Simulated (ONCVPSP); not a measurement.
# Ag: generating and testing an ONCV potential

Do these settings give a usable potential? It is generated, then checked for transferability, scattering, ghosts and hardness.

Method: ONCVPSP 4.0.1, PBEsol, scalar-relativistic.

## Step 1: The atom and the settings

Typed settings, in words:

```
element                 : silver (Ag, Z = 47)
type                    : optimised norm-conserving Vanderbilt (ONCV)
frozen core             : [Ar] 3d10
valence charge          : 19
reference configuration : 4s2 4p6 4d10 5s1
partial waves           : 4s+5s: rc 0.96 bohr, ncon 3, nbas 7, qcut 8.7 1/bohr, 2 projectors; 4p: rc 1.60 bohr, ncon 4, nbas 7, qcut 8.5 1/bohr, 2 projectors, debl 0.5 Ha; 4d: rc 1.70 bohr, ncon 4, nbas 9, qcut 9.5 1/bohr, 2 projectors, debl 0.9 Ha
local potential         : polynomial inside 0.96 bohr (lpopt 5, dvloc0 0 Ha)
core correction         : Teter function fitted to the true core (icmod 2), fcfact 0.65
```

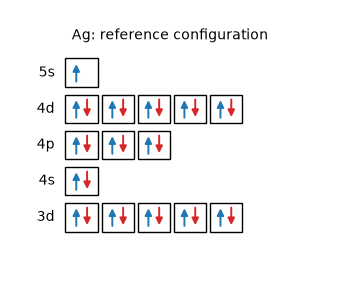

The outer shells as boxes. The arrows follow Hund's rule for the drawing; the calculation itself is spin-unpolarised.

An earlier all-electron run gives the scale for the radii.

All-electron outer shells of the reference configuration (PBEsol, scalar-relativistic, ld1.x):

```tsv
shell	level (eV)	outermost node (bohr)	outermost maximum (bohr)
3d	-358.49	–	0.27
4s	-94.97	0.44	0.82
4p	-58.51	0.44	0.87
4d	-7.45	0.43	1.04
5s	-4.42	1.11	2.49
5p	-0.67	1.25	3.76
```

## Step 2: Generation

Contents of Ag.dat:

```
# ATOM AND REFERENCE CONFIGURATION
# atsym  z   nc   nv     iexc    psfile
  Ag 47.00    6    4  -116133      upf
#
#   n    l    f
    1    0    2.00
    2    0    2.00
    2    1    6.00
    3    0    2.00
    3    1    6.00
    3    2   10.00
    4    0    2.00
    4    1    6.00
    4    2   10.00
    5    0    1.00
#
# PSEUDOPOTENTIAL AND OPTIMIZATION
# lmax
    2
#
#   l,   rc,      ep,       ncon, nbas, qcut
    0    0.96    0.00    3    7    8.70
    1    1.60    0.00    4    7    8.50
    2    1.70    0.00    4    9    9.50
#
# LOCAL POTENTIAL
# lloc, lpopt,  rc(5),   dvloc0
    4    5    0.96    0.00
#
# VANDERBILT-KLEINMAN-BYLANDER PROJECTORs
# l, nproj, debl
    0    2    1.20
    1    2    0.50
    2    2    0.90
#
# MODEL CORE CHARGE
# icmod, fcfact, rcfact
    2    0.65    0.85
#
# LOG DERIVATIVE ANALYSIS
# epsh1, epsh2, depsh
   -5.00    5.00    0.04
#
# OUTPUT GRID
# rlmax, drl
    6.00    0.01
#
# TEST CONFIGURATIONS
# ncnf
    4
# nvcnf
#   n    l    f
    4
    4    0    2.00
    4    1    6.00
    4    2   10.00
    5    0    0.00
#
    4
    4    0    2.00
    4    1    6.00
    4    2    9.00
    5    0    0.00
#
    4
    4    0    2.00
    4    1    6.00
    4    2    8.00
    5    0    0.00
#
    4
    4    0    2.00
    4    1    6.00
    4    2    9.00
    5    0    1.00
#
```

On the command line:

```sh
$ oncvpsp.x < Ag.dat > Ag.out
```

What the program wrote to Ag.out (without the consistency checks and plot data):

```text
ONCVPSP  (Optimized Norm-Conservinng Vanderbilt PSeudopotential)
scalar-relativistic version 4.0.1

#   n    l    f        energy (Ha)
    1    0    2.00    -9.3035701E+02
    2    0    2.00    -1.3699048E+02
    2    1    6.00    -1.2289883E+02
    3    0    2.00    -2.5104840E+01
    3    1    6.00    -2.0477290E+01
    3    2   10.00    -1.3174361E+01
    4    0    2.00    -3.4900353E+00
    4    1    6.00    -2.1503360E+00
    4    2   10.00    -2.7389483E-01
    5    0    1.00    -1.6247501E-01

Reference configufation results
  iterations    30
  all-electron total energy (Ha)   -5.31350355D+03

Begin loop to  construct optimized pseudo wave functions
and semi-local pseudopoentials for all angular momenta

Calculating optimized projector #   1

 for l=   0

    Fraction of norm inside rc  0.599698
    Optimizing pswf for qcut=   8.70 a_B^-1,  ecut=  37.81 Ha
    Residual kinetic energy error=  1.10D-03 Ha

    Energy error per electron        Cutoff
         Ha          eV             Ha
         0.01000     0.27211       30.36
         0.00100     0.02721       38.84
         0.00010     0.00272      142.51

Calculating optimized projector #   2

 for l=   0

    Fraction of norm inside rc  0.028912
    Optimizing pswf for qcut=   8.70 a_B^-1,  ecut=  37.81 Ha
    Residual kinetic energy error=  1.52D-04 Ha

    Energy error per electron        Cutoff
         Ha          eV             Ha
         0.01000     0.27211       22.73
         0.00100     0.02721       31.74
         0.00010     0.00272       39.90
         0.00001     0.00027      138.35

WARNING wellstate: negative energy specified for n= 5 l=  1
WARNING scattering state with energy  0.25000000
WARNING will be used for the first projector

   Wellstate for l =  1  n =  5
     eigenvalue =   0.2500
     asymptotic potential =   0.7500
     half-point radius =  3.5618

Calculating optimized projector #   1

 for l=   1

    Fraction of norm inside rc  0.934621
    Optimizing pswf for qcut=   8.50 a_B^-1,  ecut=  36.11 Ha
    Residual kinetic energy error=  1.39D-07 Ha

    Energy error per electron        Cutoff
         Ha          eV             Ha
         0.01000     0.27211       15.39
         0.00100     0.02721       19.53
         0.00010     0.00272       22.86
         0.00001     0.00027       25.61

Calculating optimized projector #   2

 for l=   1

    Fraction of norm inside rc  0.068997
    Optimizing pswf for qcut=   8.50 a_B^-1,  ecut=  36.11 Ha
    Residual kinetic energy error=  1.28D-06 Ha

    Energy error per electron        Cutoff
         Ha          eV             Ha
         0.01000     0.27211       12.16
         0.00100     0.02721       16.25
         0.00010     0.00272       19.71
         0.00001     0.00027       28.69

   Wellstate for l =  2  n =  5
     eigenvalue =   0.6261
     asymptotic potential =   1.1261
     half-point radius =  4.2261

Calculating optimized projector #   1

 for l=   2

    Fraction of norm inside rc  0.734452
    Optimizing pswf for qcut=   9.51 a_B^-1,  ecut=  45.19 Ha
    Residual kinetic energy error=  1.50D-07 Ha

    Energy error per electron        Cutoff
         Ha          eV             Ha
         0.01000     0.27211       23.67
         0.00100     0.02721       29.87
         0.00010     0.00272       35.01
         0.00001     0.00027       39.02

Calculating optimized projector #   2

 for l=   2

    Fraction of norm inside rc  0.105311
    Optimizing pswf for qcut=   9.51 a_B^-1,  ecut=  45.19 Ha
    Residual kinetic energy error=  8.34D-08 Ha

    Energy error per electron        Cutoff
         Ha          eV             Ha
         0.01000     0.27211       20.38
         0.00100     0.02721       27.53
         0.00010     0.00272       33.29
         0.00001     0.00027       37.95

Construct Vanderbilt / Kleinmman-Bylander projectors

B matrix Hermiticity error, ll=   0
   1   2    4.3308E-04

  Orthonormal projector coefficients  2.1343E+01  2.1688E+00

B matrix Hermiticity error, ll=   1
   1   2    3.0846E-04

  Orthonormal projector coefficients  1.0258E+01  1.4648E+00

B matrix Hermiticity error, ll=   2
   1   2    9.6382E-05

  Orthonormal projector coefficients -1.4265E+01  3.2226E+00

Model core correction analysis
  based on d2Exc/dn_idn_j

d2excae - all-electron derivatives

   -3.320521D-02   -2.979131D-02   -1.852312D-02   -1.556720D-03
   -2.979147D-02   -2.786387D-02   -1.906651D-02   -1.927311D-03
   -1.852336D-02   -1.906664D-02   -1.821222D-02   -7.724335D-03
   -1.556684D-03   -1.927109D-03   -7.721733D-03   -3.164054D-02

d2excps - pseudofunction derivatives with no core correction

   -3.852118D-02   -3.416906D-02   -2.080287D-02   -1.895363D-03
   -3.416929D-02   -3.182664D-02   -2.048512D-02   -2.295604D-03
   -2.080322D-02   -2.048527D-02   -1.927637D-02   -7.844608D-03
   -1.895349D-03   -2.295423D-03   -7.842005D-03   -3.167060D-02

rms 2nd derivative error    2.479617E-03

amplitude prefactor, scale prefactor
   19.5517    1.0826

d2excps - pseudofunction derivatives with core correction

   -3.446088D-02   -3.004756D-02   -1.967261D-02   -1.587454D-03
   -3.004781D-02   -2.719824D-02   -1.936444D-02   -1.977922D-03
   -1.967290D-02   -1.936454D-02   -1.900635D-02   -7.750102D-03
   -1.587420D-03   -1.977720D-03   -7.747498D-03   -3.164900D-02

rms 2nd derivative error    5.921607E-04

Pseudoatom total energy -147.123690

Diagnostic tests using Vanderbilt-Kleinman-Bylander pseudopotentials
  1 or more projectors used as specified by nproj input data

   l    rcore       rmatch      e in        delta e   norm test  slope test

   0   0.9634282   0.9926800  -3.4900353   0.0000424   1.0002219   1.0003522
   0   0.9634282   0.9926800  -0.1624750   0.0000131   1.0000730   1.0001737

   1   1.6019454   1.6505840  -2.1503360   0.0000009   1.0001808   1.0001815
   1   1.6019454   1.6505840   0.2500000   0.0000229   1.0002926   1.0002926

   2   1.7006993   1.7523362  -0.2738948  -0.0001299   1.0001869   0.9999769
   2   1.7006993   1.7523362   0.6261052  -0.0003307   1.0002984   1.0002984

 Testing for bound ghosts
   n   l    E NL Schr. Eq   E Basis Diag.   E Cutoff

   1   0       -3.489993       -3.489411    202.25
   2   0       -0.162462        0.531244    202.25

   2   1       -2.150335       -2.150332     87.37

   3   2       -0.274025       -0.272439    153.32

 Testing for highly-localized positive-energy ghosts
       l    <radius>/rc     E Basis Diag.   E Cutoff

       0        0.763640        8.451712    202.25  WARNING - GHOST(+)

       2        0.842039        6.860510    153.32  WARNING - GHOST(+)

Test configuration 0

   n   l     f        eae           eps        diff
   1   0  2.0000 -930.35701219
   2   0  2.0000 -136.99047868
   2   1  6.0000 -122.89883150
   3   0  2.0000  -25.10483980
   3   1  6.0000  -20.47729013
   3   2 10.0000  -13.17436085
   4   0  2.0000   -3.49003526   -3.48999291    4.24D-05
   4   1  6.0000   -2.15033603   -2.15033512    9.16D-07
   4   2 10.0000   -0.27389483   -0.27402471   -1.30D-04
   5   0  1.0000   -0.16247501   -0.16246189    1.31D-05

    Total energies and differences
      AE_ref= -5.31350355D+03  AE_tst= -5.31350355D+03  dif=  0.00D+00
      PS_ref= -1.47123690D+02  PS_tst= -1.47123690D+02  dif=  2.67D-12
      PSP excitation error= -2.67D-12

Test configuration 1

   n   l     f        eae           eps        diff
   1   0  2.0000 -930.65753480
   2   0  2.0000 -137.28676295
   2   1  6.0000 -123.19535569
   3   0  2.0000  -25.40264045
   3   1  6.0000  -20.77507942
   3   2 10.0000  -13.47176177
   4   0  2.0000   -3.79194555   -3.79213733   -1.92D-04
   4   1  6.0000   -2.45351131   -2.45361215   -1.01D-04
   4   2 10.0000   -0.57486795   -0.57504014   -1.72D-04

    Total energies and differences
      AE_ref= -5.31350355D+03  AE_tst= -5.31321889D+03  dif=  2.85D-01
      PS_ref= -1.47123690D+02  PS_tst= -1.46838997D+02  dif=  2.85D-01
      PSP excitation error= -3.06D-05

Test configuration 2

   n   l     f        eae           eps        diff
   1   0  2.0000 -931.19350190
   2   0  2.0000 -137.82685710
   2   1  6.0000 -123.73515024
   3   0  2.0000  -25.94045598
   3   1  6.0000  -21.31289659
   3   2 10.0000  -14.01008475
   4   0  2.0000   -4.31787903   -4.31776613    1.13D-04
   4   1  6.0000   -2.97330117   -2.97337174   -7.06D-05
   4   2  9.0000   -1.06154441   -1.06172386   -1.79D-04

    Total energies and differences
      AE_ref= -5.31350355D+03  AE_tst= -5.31240622D+03  dif=  1.10D+00
      PS_ref= -1.47123690D+02  PS_tst= -1.46026069D+02  dif=  1.10D+00
      PSP excitation error= -2.94D-04

Test configuration 3

   n   l     f        eae           eps        diff
   1   0  2.0000 -931.80879764
   2   0  2.0000 -138.44799173
   2   1  6.0000 -124.35596590
   3   0  2.0000  -26.55550157
   3   1  6.0000  -21.92794732
   3   2 10.0000  -14.62617065
   4   0  2.0000   -4.90926016   -4.90835005    9.10D-04
   4   1  6.0000   -3.55577982   -3.55570458    7.52D-05
   4   2  8.0000   -1.60685933   -1.60664727    2.12D-04

    Total energies and differences
      AE_ref= -5.31350355D+03  AE_tst= -5.31107655D+03  dif=  2.43D+00
      PS_ref= -1.47123690D+02  PS_tst= -1.44696218D+02  dif=  2.43D+00
      PSP excitation error= -4.78D-04

Test configuration 4

   n   l     f        eae           eps        diff
   1   0  2.0000 -930.83172988
   2   0  2.0000 -137.47032609
   2   1  6.0000 -123.37831403
   3   0  2.0000  -25.58286469
   3   1  6.0000  -20.95532082
   3   2 10.0000  -13.65288972
   4   0  2.0000   -3.95838268   -3.95799268    3.90D-04
   4   1  6.0000   -2.61343213   -2.61330941    1.23D-04
   4   2  9.0000   -0.70765770   -0.70777923   -1.22D-04
   5   0  1.0000   -0.46991504   -0.46993995   -2.49D-05

    Total energies and differences
      AE_ref= -5.31350355D+03  AE_tst= -5.31301976D+03  dif=  4.84D-01
      PS_ref= -1.47123690D+02  PS_tst= -1.46639731D+02  dif=  4.84D-01
      PSP excitation error= -1.67D-04
```

Wall time 3.1 s (1 thread of Intel Xeon 6975P-C, shared host).

The projector energies used in the p channel were -2.150, 0.250 Ha; the program set a typed value aside.

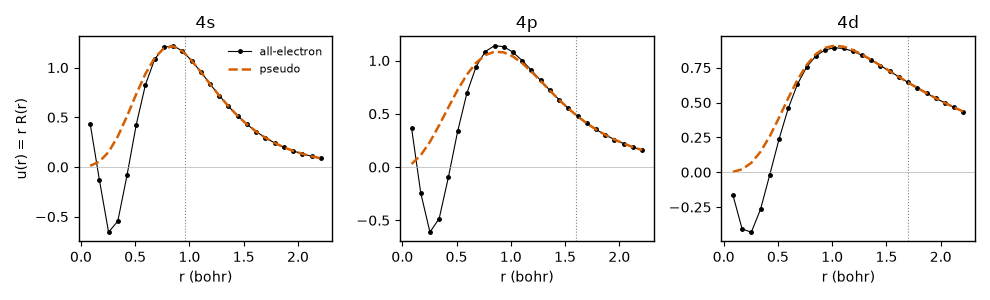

Bound waves of the atom and their pseudo partners (4s, 4p, 4d), with the matching radii dotted. The curves join 26 sampled radii, too few to resolve the innermost nodes.

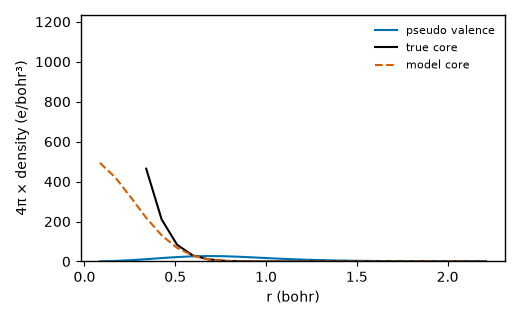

Valence density, true core and model core. The true core is left out near the nucleus, where the program caps it.

## Step 3: The configuration tests of the same run

Energies count from the reference configuration 4s2 4p6 4d10 5s1; the error is all-electron less pseudo.

```csv
valence configuration,charge,ΔE all-electron (eV),error AE − PS (meV)
4s2 4p6 4d10 5s0,+1,7.746,-0.8
4s2 4p6 4d9 5s0,+2,29.860,-8.0
4s2 4p6 4d8 5s0,+3,66.042,-13
4s2 4p6 4d9 5s1,+1,13.165,-4.5
```

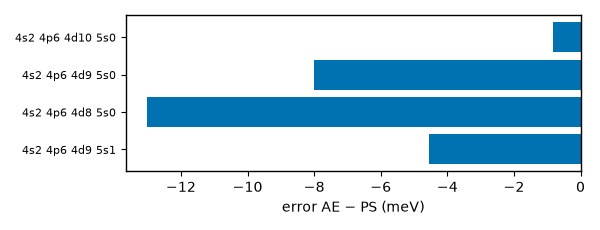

Error of the potential in each test configuration.

## Step 4: Scattering by logarithmic derivatives

Taken from the files of the generation run. The phase is arctan(r·R′/R) of the radial function R, unwrapped, with energies in Ha. A pole is an energy at which the radial function vanishes at the test radius. The pseudo phase is shifted by a multiple of π to meet the all-electron one at the reference energy. Levels narrower than the energy grid can be missing from the poles. The last column is the largest difference on the grid between −0.5 and +0.5 Ha.

```tsv
channel	radius (bohr)	reference (Ha)	poles AE	poles PS	window around the reference with phases within 0.05 rad (Ha)	largest difference near zero (rad)
s	0.98	-0.16	2.91	2.90	the whole range	0.000
p	1.62	-2.15	-1.66	-1.66	the whole range	0.000
d	1.72	-0.27	0.51	0.51	the whole range	0.000
```

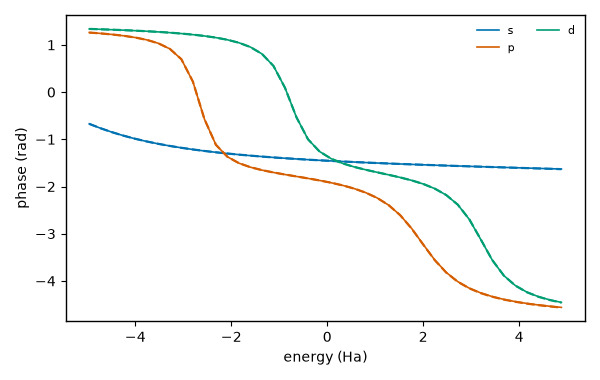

All-electron (solid) and pseudo (dashed) phases against energy.

## Step 5: Plane-wave cutoff and ghosts

Read off the output, the cutoffs (Ha) at which the residual kinetic energy of the hardest occupied pseudo-wave falls to 1 and 0.1 mHa per electron: 39 Ha and 143 Ha.

The program's own ghost test: no bound ghost flagged; GHOST(+) flagged for s at 230.0 eV, d at 186.7 eV.

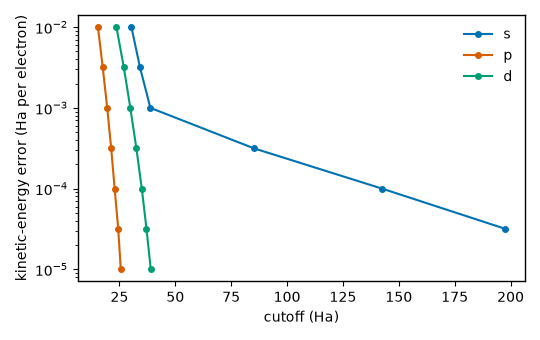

Convergence profile of the first projector's wave in each channel.

## Step 6: Outcome

```
                                                quantity                         value
  cutoffs for 1 and 0.1 mHa per electron, occupied waves              39 Ha and 143 Ha
                                            bound ghosts                    none found
                                          GHOST(+) flags      s at 230 eV, d at 187 eV
                            largest test error (AE − PS)  -13 meV, for 4s2 4p6 4d8 5s0
largest phase difference near zero energy, channels read                     0.000 rad
 rms error of d²Exc/dn², without and with the model core             2.48 and 0.59 mHa
                 projector energies reset by the program           p: -2.150, 0.250 Ha
```

**Reading.** The worst unpolarised test, 4s2 4p6 4d8 5s0, is off by 13 meV on 66.0 eV; by total energies transferability rates as good. The potential is hard: the looser tolerance needs 39 Ha. The tighter tolerance needs 143 Ha, and converged work needs a cutoff nearer that. At the looser tolerance the 4s wave is the slowest; 5s needs 32 Ha. It is free of bound ghosts as far as tested. Near zero energy the phases of the channels with partial waves agree within 0.001 rad. The program also flags highly localised states, GHOST(+) (s, d). All of this concerns the isolated atom, not yet a solid.
